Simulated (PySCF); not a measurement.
# Interaction-energy calculation of N2H6F2

System: N2H6F2.
Method: wB97M-D3(BJ)/def2-TZVPD interaction energy, counterpoise and uncorrected, gas phase (PySCF 2.14.0).

The geometry comes from this level: PBE0-D3(BJ)/def2-SVPD.

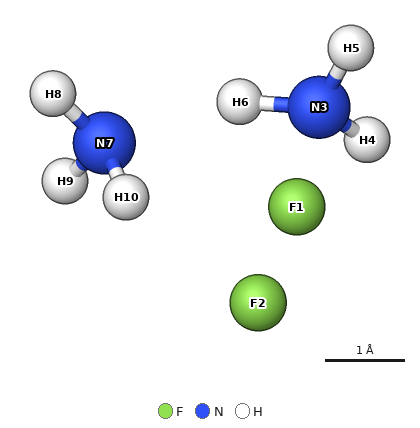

*The input geometry (ball-and-stick view, seen at a tilt; atoms are numbered from 1 in the order of the input). Sticks are drawn by distance; a stretched bond gets none, so the picture shows separate pieces.*

Bond lengths as drawn: H–N 1.01 to 1.05 Å.

The input
```
{"job": {"kind": "inter", "xc": "wB97M-D3(BJ)", "basis": "def2-TZVPD", "pairs": false}, "charge": 0, "multiplicity": 1, "parts": [{"atoms": "0-1", "charge": 0, "multiplicity": 1}, {"atoms": "2-5", "charge": 0, "multiplicity": 1}, {"atoms": "6-9", "charge": 0, "multiplicity": 1}]}
F      1.189502    -0.470072    -0.871102
F     -0.422019    -0.139308    -1.380658
N      2.890661    -0.819156    -0.573289
H      2.892665    -1.693156    -0.063012
H      3.229793    -0.021675    -0.050525
H      3.115042    -0.855991    -1.593935
N      2.599980    -0.722123    -3.342183
H      2.910328     0.071497    -3.895440
H      2.602571    -1.533453    -3.953574
H      1.630520    -0.543783    -3.072616
```

The first line tells a small driver script what to run in PySCF; the rest is the geometry in Å.

Hardware: 1 CPU thread, shared host.

Launch command:
```bash
OMP_NUM_THREADS=1 python <driver script> task.json out
```

Output
```
part 1, own basis, geometry of the cluster
coarse grid: 10600 points
cycle   1  E = -199.5740627084  dE = -2.425e-01  |g| = 2.274e-01  |ddm| = 9.700e-01
cycle   2  E = -199.5801259987  dE = -6.063e-03  |g| = 1.085e-01  |ddm| = 1.076e-01
cycle   3  E = -199.5814940982  dE = -1.368e-03  |g| = 1.811e-02  |ddm| = 3.994e-02
cycle   4  E = -199.5815356489  dE = -4.155e-05  |g| = 5.323e-03  |ddm| = 8.524e-03
cycle   5  E = -199.5815394804  dE = -3.831e-06  |g| = 5.115e-04  |ddm| = 2.173e-03
final grid: 23208 points
cycle   6  E = -199.5815219346  dE = -7.097e-08  |g| = 1.123e-04  |ddm| = 4.684e-04
cycle   7  E = -199.5815219392  dE = -4.634e-09  |g| = 5.046e-05  |ddm| = 1.122e-04
cycle   8  E = -199.5815219396  dE = -3.859e-10  |g| = 8.449e-06  |ddm| = 2.418e-05
converged SCF energy = -199.5815219396

part 2, own basis, geometry of the cluster
coarse grid: 12536 points
cycle   1  E = -56.5657186369  dE = -1.545e-01  |g| = 2.908e-01  |ddm| = 1.095e+00
cycle   2  E = -56.5718502168  dE = -6.132e-03  |g| = 2.732e-01  |ddm| = 2.542e-01
[... 54 cycles left out ...]
cycle   3  E = -56.5865200956  dE = -1.179e-06  |g| = 9.723e-04  |ddm| = 3.134e-02
cycle   4  E = -56.5865202936  dE = -1.980e-07  |g| = 7.831e-05  |ddm| = 2.442e-03
cycle   5  E = -56.5865203006  dE = -7.050e-09  |g| = 1.338e-05  |ddm| = 9.490e-04
cycle   6  E = -56.5865203008  dE = -1.917e-10  |g| = 2.720e-06  |ddm| = 7.374e-05
converged SCF energy = -56.5865203008

part 3 in the basis of the cluster
final grid: 77424 points
cycle   1  E = -56.5922003887  dE = -2.943e-04  |g| = 3.963e-03  |ddm| = 5.351e-01
cycle   2  E = -56.5922133771  dE = -1.299e-05  |g| = 9.989e-04  |ddm| = 1.057e-01
cycle   3  E = -56.5922141985  dE = -8.213e-07  |g| = 7.024e-04  |ddm| = 2.775e-02
cycle   4  E = -56.5922143023  dE = -1.039e-07  |g| = 5.826e-05  |ddm| = 2.279e-03
cycle   5  E = -56.5922143061  dE = -3.765e-09  |g| = 9.420e-06  |ddm| = 9.872e-04
cycle   6  E = -56.5922143062  dE = -7.756e-11  |g| = 2.414e-06  |ddm| = 5.921e-05
converged SCF energy = -56.5922143062

Interaction energy (kcal/mol)
  counterpoise      -33.037
  uncorrected       -33.659
  dispersion part    -2.299
  deformation        33.827
  binding             0.790

Decomposition of the uncorrected value (kcal/mol)
  electrostatic     -72.994
  Pauli             142.738
  orbital          -101.103
  dispersion         -2.299

Charge of each part in the cluster: -0.398 0.343 0.055
```

Key numbers

| quantity | value |
| --- | --- |
| outcome | converged |
| total energy | −312.816627 hartree |
| interaction energy, counterpoise-corrected | −33.04 kcal/mol |
| HOMO | −9.82 eV |
| LUMO | −0.76 eV |
| dipole moment | 6.87 D |
| wall time | 61 s |
| peak memory | 0.64 GiB |

Hardware used: one thread of Arm Neoverse V2. The machine was shared with other jobs.
